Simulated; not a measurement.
# TaO2 monolayer (1T): phonons and vibrational spectra

The cell of TaO2 monolayer (1T) is at rest. What are its phonons? After the zone centre comes a 6×6×1 q mesh on a 18×18×1 k mesh.

Main program and level: unnamed code; DFT PBE, scalar-relativistic, plane waves, PAW.

## (1) The starting structure

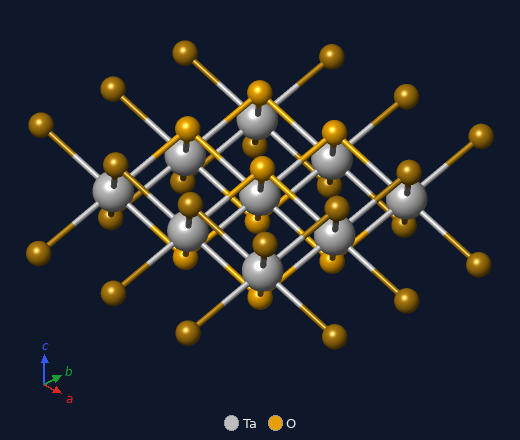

Start, viewed slightly off an axis; tantalum light grey, oxygen orange. 2×2×1 cells are drawn. Some periodic images of atoms are drawn too.

The cell holds 3 atoms: 1 Ta and 2 O. Cell: a = 3.043 Å, b = 3.043 Å, c = 28.308 Å, α = 90.0°, β = 90.0°, γ = 120.0°. Vacuum lies along c.

## (2) Modes at Γ

The cell comes from relaxations at this level that are not shown. The zone centre comes first: it holds the modes that light can see, as far as symmetry allows. No field response is asked, since the mesh shows no gap.

Input file input.yaml:

```yaml
crystal:
  lattice:
    - [3.0429277057, 0.0, 0.0]
    - [-1.5214638529, 2.635252695, 0.0]
    - [0.0, 0.0, 28.308]
  atoms:
    - { symbol: Ta, position: [0.0, 0.0, 0.3532570298] }
    - { symbol: O, position: [0.3333333333, 0.6666666667, 0.392836811] }
    - { symbol: O, position: [0.6666666667, 0.3333333333, 0.3136772486] }
  periodic: [true, true, false]
kpoints:
  mp_grid: { grid: [18, 18, 1] }
hamiltonian:
  xc: pbe
scf:
  occupations: { method: methfessel_paxton, width: 0.15 }
output:
  eigenvalues: true
phonons:
  method: dfpt
```

The run is started by

```bash
$ dft run input.yaml --threads 8 --pin off --max-ram 14336MiB --backend cpu --events-out ev --progress --plain --runs-dir out
```

Numbers of over 12 decimals in the logs are rounded to 6 here.

The program printed:

```text
Warning: crystal.symmetry: narrowed to the stabiliser of the run's FFT grids — unitary ops 12 → 6. A phonons.method: dfpt run fills in the rows of the dynamical matrix that it does not solve by its symmetry operations, which is exact only for operations that map its FFT grids onto themselves: filled in by any other, the frequencies could depend on the order in which like atoms are typed, or, by more than the grids' own error, on where the crystal sits among the grids' points. Excluded: 6 operations. The run can therefore solve more perturbations, solve them on more k-points, or both, and cost more. [rest of the remark cut]
Engine: dft, aarch64-unknown-linux-gnu
Pseudopotentials: kind: paw
Pseudopotential: Ta, paw, valence charge 13, recommended cutoff 420 eV (normal), Ta.paw
Pseudopotential: O, paw, valence charge 6, recommended cutoff 420 eV (normal), O.paw
Functional definition: PBE
  parameter kappa = 0.804
  parameter beta = 0.066725
  exchange = pbe_x(kappa = kappa, mu = beta*pi^2/3)
  correlation = pbe_c(beta = beta)
Crystal: 3 atoms, lattice volume = 226.999 Å³
Basis set: ecut = 420 eV, 4403 PW (Γ), exchange–correlation on 48×48×384 points (8 copies of the dense FFT grid, shifted against one another)
Bands: 17, of which v1, the nominal top of the filled ones, is band 13 counted from 1 (12 counted from 0)
Symmetry: 12 space group operations
k-points: 91 of 324 (irreducible under 2 space group operations, time reversal used)
Non-local potential: Ta, projectors of the file, l = 0: 3, l = 1: 2, l = 2: 2, l = 3: 1
Non-local potential: O, projectors of the file, l = 0: 2, l = 1: 2, l = 2: 1
PAW form: soft (Blöchl's): semilocal exchange-correlation on the pseudo side does not see the compensation charge
PAW one-centre angular grid: Ta, 590 points (default); XC on 64 Gauss nodes
PAW one-centre angular grid: O, 110 points (default); XC on 64 Gauss nodes
Initial density: superposition of atomic densities (neutral atoms: chi_scale 0, normalization atom), corrected by the library's trained network
Initial wavefunctions: pseudopotential atomic-orbital guess
Functional: x = pbe(κ = 0.804, μ = 0.219515), c = pbe(β = 0.066725)
SCF iter   1: F=—  HF=-11069.082569 eV  |F-HF|=—  |Δ(HF+E_count)|=         —  Δρ=2.93e-3  dr2=1.35e-2  ethr=1.77e-3  ⟨swp⟩=11.7  Hψ=13312  notcnv=0
preconditioner: auto → LDOS  [metal: Δε(μ)=0.052 eV  Ē_g=11.991 eV  σ=0.150 eV  W_gap=0.28  n_scr=16 (ndim 8)  ℏωp=10.2 eV  f_vac=0.815  D(μ)=2.52/eV (n_scr^D=12)  β→1.0]
SCF iter   2: F=—  HF=-11069.083617 eV  |F-HF|=—  |Δ(HF+E_count)|=   1.05e-3  S|Δr|=    0.00e0  Δρ=1.27e-3  dr2=2.09e-3  ethr=5.41e-5  ⟨swp⟩=3.4  Hψ=4283  notcnv=0
SCF iter   3: F=—  HF=-11069.083254 eV  |F-HF|=—  |Δ(HF+E_count)|=   3.63e-4  S|Δr|=    0.00e0  Δρ=3.41e-4  dr2=2.60e-4  ethr=8.38e-6  ⟨swp⟩=3.3  Hψ=3145  notcnv=0
SCF iter   4: F=—  HF=-11069.083283 eV  |F-HF|=—  |Δ(HF+E_count)|=   2.91e-5  S|Δr|=    0.00e0  Δρ=9.89e-5  dr2=2.68e-5  ethr=1.04e-6  ⟨swp⟩=3.1  Hψ=2970  notcnv=0  defer=1
SCF iter   5: F=—  HF=-11069.083283 eV  |F-HF|=—  |Δ(HF+E_count)|=   2.45e-7  S|Δr|=    0.00e0  Δρ=2.32e-5  dr2=1.17e-6  ethr=1.07e-7  ⟨swp⟩=3.4  Hψ=3124  notcnv=0  defer=1
SCF iter   6: F=—  HF=-11069.083375 eV  |F-HF|=—  |Δ(HF+E_count)|=   9.24e-5  S|Δr|=    0.00e0  Δρ=3.84e-6  dr2=3.34e-8  ethr=4.68e-9  ⟨swp⟩=3.6  Hψ=3503  notcnv=0  defer=1
SCF iter   7: F=—  HF=-11069.083375 eV  |F-HF|=—  |Δ(HF+E_count)|=   2.05e-7  S|Δr|=    0.00e0  Δρ=4.74e-7  dr2=3.38e-10  ethr=1.33e-10  ⟨swp⟩=3.7  Hψ=3590  notcnv=0  defer=1
SCF iter   8: F=—  HF=-11069.083375 eV  |F-HF|=—  |Δ(HF+E_count)|=   1.57e-8  S|Δr|=    0.00e0  Δρ=8.43e-8  dr2=1.46e-11  ethr=1.35e-12  ⟨swp⟩=4.0  Hψ=3983  notcnv=0  defer=1
SCF iter   9: F=-11069.083375 eV  HF=-11069.083375 eV  |F-HF|=2.18e-11  |Δ(HF+E_count)|=  3.42e-10  S|Δr|=    0.00e0  Δρ=1.20e-8  dr2=2.98e-13  ethr=1.00e-12  ⟨swp⟩=15.7  Hψ=13023  notcnv=0
SCF 1 converged in 9 iterations: F = -11069.083375 eV  dr2 = 2.98e-13
  greatest PAW one-centre occupation: 0.999 electrons in one spin orbital (limit 2), on the Ta atom at site 0 (counted from 0), in its partial waves of l = 0
DFPT response loops at Γ: preconditioner auto → none (partly filled bands, converged f_vac=0.814); β = 0.50; Broyden in place of MSR1
SCF converged after 9 iterations
Stability not checked: this state was not tested for a lower state beside it, because cold or Methfessel-Paxton smearing, or corrected tetrahedra, fill the levels in a way that the test cannot read (fill_not_monotonic; see scf.lower_state_search)
Free energy (F): -11069.083375 eV
Harris-Foulkes:  -11069.083375 eV  (|F-HF|=2.18e-11)
Internal energy: -11069.080782 eV  (E = F + TS)
E sigma→0 (E₀):  -11069.082727 eV
Entropy (-TS):   -0.002593 eV (-0.864 meV/atom)
Fermi energy:    -5.067217 eV
--- Per-component energies (eV) ---
  E_band       = -638.561344
  E_kinetic    = 714.748390
  E_local      = -43806.004742  (includes V_loc(G=0)·N_el)
  E_nonlocal   = 109.718891
  E_hartree    = 21459.112994
  E_xc         = -365.368560
  E_vxc        = -391.412613  (∫ρ·V_xc dr)
  E_paw        = -8712.350311  (= ΣΔE_a)
  E_vpaw       = -183.842309  (= ΣTr[D̂ρ^β])
  E_aug_tail   = 0.005102  (compensation charges beyond the density's cutoff)
  E_ewald      = 19531.057455
  E_smearing   = -0.002593  (= −TS)
  E_closure    = 0.000000  (closes the sum)
  Σ components = -11069.083375   (vs F -11069.083375, Δ=0.00e0)
--- Band table (eV; the first three rows and the last of 91) ---
  k-point 0: bands = [... 9 lower, -9.6291, -9.1417, -9.1417, -4.9293, -4.9293, -3.4390, -2.3279, -0.4677]
  k-point 1: bands = [... 9 lower, -9.5638, -9.3147, -9.2039, -4.9448, -4.8388, -3.4278, -2.1924, -0.5541]
  k-point 2: bands = [... 9 lower, -9.7939, -9.3772, -9.3641, -5.0048, -4.5921, -3.4012, -1.8225, -0.7561]
  k-point 90: bands = [... 9 lower, -10.8093, -10.4619, -9.5477, -4.5792, -4.0568, -2.5585, 0.1500, 0.5133]
--- Phonons (Γ-DFPT): 6 representative perturbations + reference, on 91 of 324 k-points (Σ response iterations 31) ---
  ASR residual: 3.992e-5 → 0.000e0 eV/Å²; symmetrization residual: 1.085e-5 eV/Å²
  The last average, over the group as it would stand without the narrowing to the FFT grids, took up to 1.063e-6 eV/Å² of the zone centre's force constants
  ASR residual per site (eV/Å²): 3.99e-5 5.81e-6 7.56e-6
  Γ frequencies (cm⁻¹): 0.00 0.00 0.00 313.19 313.19 316.36 316.36 568.31 593.73
  non-analytic LO–TO correction: not included (Born effective charges unavailable; polar crystals: no LO–TO splitting at Γ)
```

Elapsed: 33 s, on 8 threads of Arm Neoverse V2, shared host; peak memory 1.5 GiB; 4 min of CPU time.

In the SCF lines HF is the Harris–Foulkes energy and dr2 the Hartree energy of the density residual, in eV; the loop may stop once dr2 is under the threshold and the program's other checks hold. Hψ counts applications of the Hamiltonian.

Numbers from this step:

```yaml
gap_on_the_k_mesh: 0 eV
sum_rule_residual_before_enforcement: 3.99e-5 eV/Å²
point_group: -3m
area_per_atom: 2.673 Å²
highest_optical_mode_at_the_zone_centre_no_lo_to_term: 593.7 cm⁻¹
lowest_optical_zone_centre_mode: 313.2 cm⁻¹
```

Patterns of degenerate modes are one choice out of their space. The modes at Γ (shares of kinetic energy by element, %):

```csv
mode,frequency (cm⁻¹),symmetry,Ta %,O %
1,0.0,acoustic,85,15
2,0.0,acoustic,85,15
3,0.0,acoustic,85,15
4,313.2,Eu,15,85
5,313.2,Eu,15,85
6,316.4,Eg,0,100
7,316.4,Eg,0,100
8,568.3,A1g,0,100
9,593.7,A2u,15,85
```

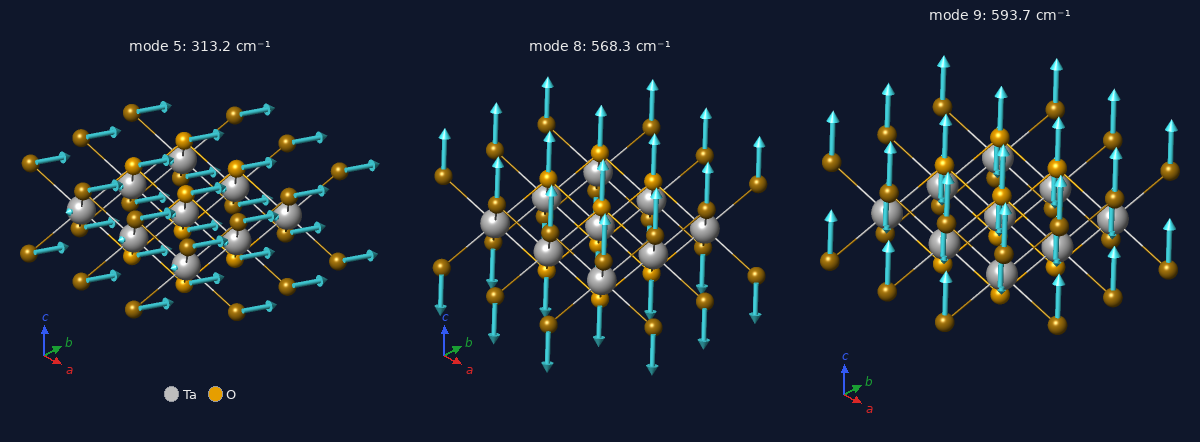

Displacement patterns of modes 5, 8 and 9 at Γ; arrows are exaggerated. 2×2×1 cells are drawn. Some periodic images of atoms are drawn too.

Before it was imposed, the acoustic sum rule was missed by 4.0e-5 eV/Å². Small misses are needed for a sound result but don't prove that mesh and cutoff are converged. The lowest optical mode is real, 313 cm⁻¹.

## (3) The dispersion

Stability and thermal properties need the whole zone. Linear response on a 6×6×1 q mesh gives force constants as far as a supercell of that size would.

input.yaml: that of step 2 with these lines changed.

```diff
@@ -20 +20,10 @@
   method: dfpt
+  qmesh: [6, 6, 1]
+  temperatures: { t_max: 1000, t_step: 50 }
+  qpath:
+    path:
+      - [0.0, 0.0, 0.0]
+      - [0.5, 0.0, 0.0]
+      - [0.33333333, 0.33333333, 0.0]
+      - [0.0, 0.0, 0.0]
+    npoints: 10
```

The program printed:

```text
[...]
Crystal: 3 atoms, lattice volume = 226.999 Å³
Basis set: ecut = 420 eV, 4403 PW (Γ), exchange–correlation on 48×48×384 points (8 copies of the dense FFT grid, shifted against one another)
Bands: 17, of which v1, the nominal top of the filled ones, is band 13 counted from 1 (12 counted from 0)
Symmetry: 12 space group operations
k-points: 37 of 324 (irreducible under 6 space group operations, time reversal used)
[...]
SCF iter   1: F=—  HF=-11069.082388 eV  |F-HF|=—  |Δ(HF+E_count)|=         —  Δρ=2.91e-3  dr2=1.33e-2  ethr=1.77e-3  ⟨swp⟩=11.6  Hψ=5380  notcnv=0
[...]
SCF iter   9: F=-11069.083375 eV  HF=-11069.083375 eV  |F-HF|=2.36e-11  |Δ(HF+E_count)|=  5.15e-10  S|Δr|=    0.00e0  Δρ=1.77e-8  dr2=8.34e-13  ethr=1.00e-12  ⟨swp⟩=15.8  Hψ=5301  notcnv=0
SCF 1 converged in 9 iterations: F = -11069.083375 eV  dr2 = 8.34e-13
[...]
phonons: the bands overlap, so this run is a metal and interpolates without the dipole-dipole term. If the crystal is really an insulator or semiconductor, its LO-TO splitting is missing
NSCF: frozen V_eff on 37 k-points
WARN: eigensolver did not converge (k=0): 1 band(s) unlocked after 2 eigensolves, warm-restarted (20 sweeps on the last) at ethr=1.13e-12 eV (storage-precision floor; scheduled 1.00e-12 eV) (lowest unlocked band 16, counted from 0; max residual 1.64e-3 eV among the unlocked bands, 1.64e-3 eV over every band; other slots of this pass that fall short are told together in one closing line; warning suppressed until the next SCF loop or pass starts)
WARN: eigensolver did not converge in 4 slots of this pass, the one above among them; of largest residual over every band (k=0): 1 band(s) unlocked (lowest unlocked band 16, counted from 0; max residual 1.64e-3 eV among the unlocked bands, 1.64e-3 eV over every band); of lowest unlocked band (k=0): band 16
[...]
DFPT response loops at q = (0, 0, 0) (fractional): preconditioner auto → none (partly filled bands, converged f_vac=0.814); β = 0.50; Broyden in place of MSR1
[...]
SCF converged after 9 iterations
[...]
Free energy (F): -11069.083375 eV
[...]
Internal energy: -11069.080782 eV  (E = F + TS)
E sigma→0 (E₀):  -11069.082727 eV
Entropy (-TS):   -0.002593 eV (-0.864 meV/atom)
Fermi energy:    -5.067218 eV
[...]
--- Band table (eV; the first three rows and the last of 37) ---
  k-point 0: bands = [... 9 lower, -9.6291, -9.1417, -9.1417, -4.9293, -4.9293, -3.4390, -2.3279, -0.4677]
  k-point 1: bands = [... 9 lower, -9.5638, -9.3147, -9.2039, -4.9448, -4.8388, -3.4278, -2.1924, -0.5541]
  k-point 2: bands = [... 9 lower, -9.7939, -9.3772, -9.3641, -5.0048, -4.5921, -3.4012, -1.8225, -0.7561]
  k-point 36: bands = [... 9 lower, -10.4890, -10.4890, -9.8678, -4.1450, -3.6116, -3.6116, 0.6087, 0.6087]
--- Phonons (Γ-DFPT): 6 representative perturbations + reference (Σ response iterations 31) ---
  ASR residual: 5.274e-5 → 0.000e0 eV/Å²; symmetrization residual: 7.160e-6 eV/Å²
[...]
ASR residual per site (eV/Å²): 5.27e-5 6.34e-6 6.68e-6
  Γ frequencies (cm⁻¹): 0.00 0.00 0.00 313.19 313.19 316.36 316.36 568.31 593.73
--- Phonons (arbitrary-q DFPT): 7 irreducible q on the 6×6×1 mesh ---
  q = [0.0000, 0.0000, 0.0000] (star 1, of the zone-centre solve; hermiticity 4.06e-7, symmetrization 3.87e-11, taken by the last average 2.81e-8): 0.00 0.00 0.00 313.19 313.19 316.36 316.36 568.31 593.73
  q = [0.0000, 0.1667, 0.0000] (star 6, 9 solved perturbations on 171 of 324 k-point pairs; hermiticity 4.79e-7, symmetrization 1.46e-10, taken by the last average 4.08e-8): -171.76 -67.61 22.08 213.49 255.84 284.95 315.93 524.65 553.70
[...]
q = [0.1667, 0.1667, 0.0000] (star 6, 6 solved perturbations in 1485 linear systems a pass and spin channel, the states on 324 of 324 k-point pairs; hermiticity 8.16e-7, symmetrization 1.87e-10, taken by the last average 1.75e-7): -279.94 -71.94 58.39 215.35 296.33 321.76 328.83 498.24 536.44
[...]
sum rule: each row above includes the acoustic sum rule's correction from the zone centre's row sums; it moved no ω² by more than (0.34 cm⁻¹)²
  mesh force constants: q→R imaginary residual 6.34e-18; ASR residual 5.274e-5 → 0.000e0 eV/Å²; symmetrization residual 5.329e-15 eV/Å²
  interpolated dispersion: 31 rows × 9 modes
  density of states and harmonic sums: on the 24×24×1 q-mesh, interpolated from the force constants of a 6×6×1 supercell (no non-analytic term)
  largest difference from the sums on the solved wave vectors: F 4.74e-2 eV, S 6.26e-5 and C_V 1.53e-5 eV/K
  zero-point energy: 0.147618 eV/cell   skipped modes (ω ≤ 0): 107, of them read as no rigid motion or as one in doubt: 104 (1.762e0 modes/cell left out, lowest -318.70 cm⁻¹)   left out of the sums: 1.96e-1 of the cell's modes: C_V's classical limit lies that fraction below 3 k_B per atom; for a crystal, a wire or a layer, F and S can be off by more, and a phonons.interpolated_qmesh denser along its periods is the remedy for the sampling
```

The job ended after 8.3 min (8 threads; peak memory 2.7 GiB).

Numbers from this step:

```yaml
sum_rule_residual_before_enforcement: 5.27e-5 eV/Å²
lowest_frequency_on_the_path: -320.7 cm⁻¹
highest_frequency_on_the_path_or_at_a_solved_wavevector: 593.7 cm⁻¹
lowest_mode_on_the_q_mesh_acoustic_modes_at_gamma_apart: -318.7 cm⁻¹
```

Frequencies (cm⁻¹) solved at each irreducible wavevector; negative means imaginary. Frequencies by wavevector, by row:

```csv
q in reciprocal lattice units,star,mode 1,mode 2,mode 3,mode 4,mode 5,mode 6,mode 7,mode 8,mode 9
0 0 0,1,0,0,0,313.2,313.2,316.4,316.4,568.3,593.7
0 0.1667 0,6,-171.8,-67.6,22.1,213.5,255.8,284.9,315.9,524.6,553.7
0 0.3333 0,6,-318.7,-69.5,49.2,298.9,305.5,329.4,340,476.9,535.5
0 -0.5 0,3,-189.6,88.8,103.4,321.6,354.9,383.6,394.8,470.9,530.3
0.1667 0.1667 0,6,-279.9,-71.9,58.4,215.3,296.3,321.8,328.8,498.2,536.4
0.1667 0.3333 0,12,-161.6,-81.7,82.2,269.1,319.6,371.4,412.3,476.6,523.6
0.3333 0.3333 0,2,-16,-16,91.3,303.9,350.2,407.7,407.7,498.4,498.4
```

(Continued in part 2 of 2.)

[Logs are printed without paths, hosts, clocks, repeated set-up lines and the standing remarks that a program may print on its own settings, such as how far it seeks lower states.]

[Hosts, paths, dates, database ids (printed as entryN), source tags and the programs' standing remarks are cut or masked in the printed files.]
